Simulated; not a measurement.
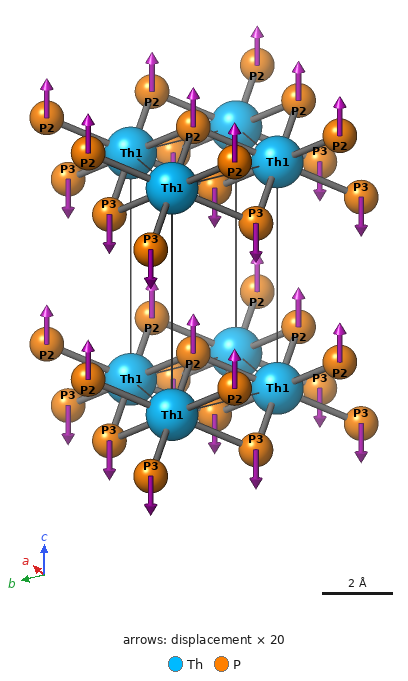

A relaxation of crystalline ThP2 (built on the CdI2 type) (coarse preliminary run). The starting structure is drawn; purple arrows show the displacements (the part carried along by the change of the cell is left out), magnified 20 times.

A ball-and-stick model of the cell of the calculation, seen from a free direction.

Case: volume 36.332 Å^3/atom.

Theory: DFT PBEsol, scalar-relativistic, plane waves, PAW. Set-up: plane-wave cutoff 420 eV; k-point mesh 6 × 6 × 4; occupations gaussian; smearing width 0.05 eV; no spin polarisation; cell relaxed at fixed volume; force threshold 0.04 eV/Å; at most 40 steps.

Question: Atoms of which element are displaced furthest, and by how much?

Answer: Phosphorus: up to 0.059 Å, against 0.000 Å for thorium.

Question: Describe the change and its energy.

Answer: Over 2 accepted moves (3 points after the start) the energy falls by 8.3 meV per atom. The largest force component goes from 0.26 to 0.032 eV/Å. Pressure: 1.28 GPa at the start and −0.82 GPa at the end. The SCF was repeated once at an unchanged geometry on a basis and grid sized afresh for the cell, which shifted the energy by less than 0.05 meV per atom at most. The largest moves relative to the cell, 0.059 Å, are those of P2 and P3. P3 goes along −c. Th stays in place. The drawn cell changes at constant volume: a = b 4.336 → 4.381 Å (+1.1 %), c 6.696 → 6.557 Å (−2.1 %). Among the contacts that change: Th1–P2 2.781 → 2.819 Å. The space group stays P-3m1 (No. 164). The run took roughly 30 core-seconds on a shared host.
